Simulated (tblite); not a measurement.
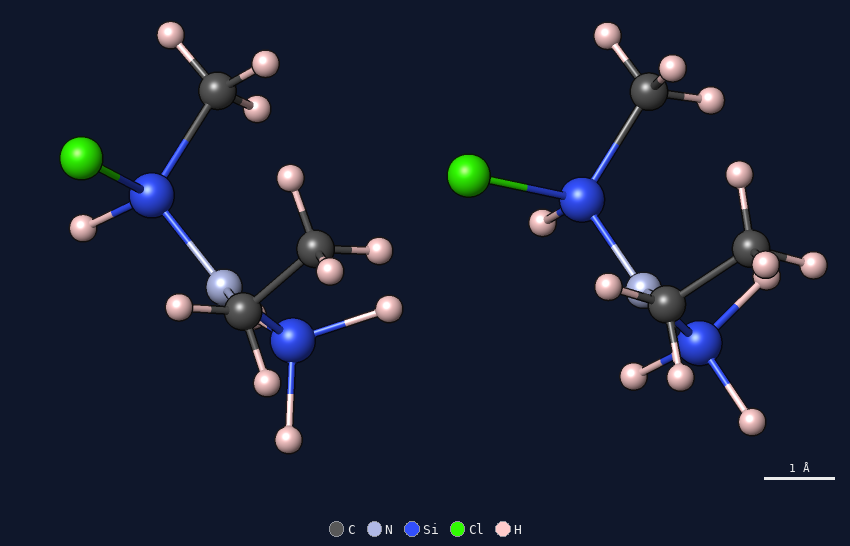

Two geometries of C3H12ClNSi2, drawn at one scale. One is the start of a relaxation, the other its converged end. Style: ball-and-stick. Shown from a free direction.

All numbers below come from GFN2-xTB geometry optimisation, gas phase in tblite. 

Which geometry has the lower energy?

The left one is the relaxed one. After 161 geometry steps the energy has fallen by 7.24 kcal/mol. An H atom moves most after the best rigid fit: 1.11 Å. By element the largest moves are H 1.11 Å, Cl 0.90 Å, C 0.34 Å, Si 0.27 Å, N 0.11 Å. Some distances before and after: C–Si 1.841 → 1.899 Å, Cl–Si 2.058 → 2.022 Å, N–Si 1.711 → 1.736 Å, H–Si 1.486 → 1.469 Å. Among the angles between lasting bonds that change: Si–N–Si 107.5° → 122.0°, C–N–Si 124.2° → 116.2°, N–Si–H 111.5° → 106.0°. Among other motions, groups turn about N–Si by about 35°, N–Si by about 30°. The run took 2.5 s on 1 thread of Arm Neoverse N1, on a shared host.
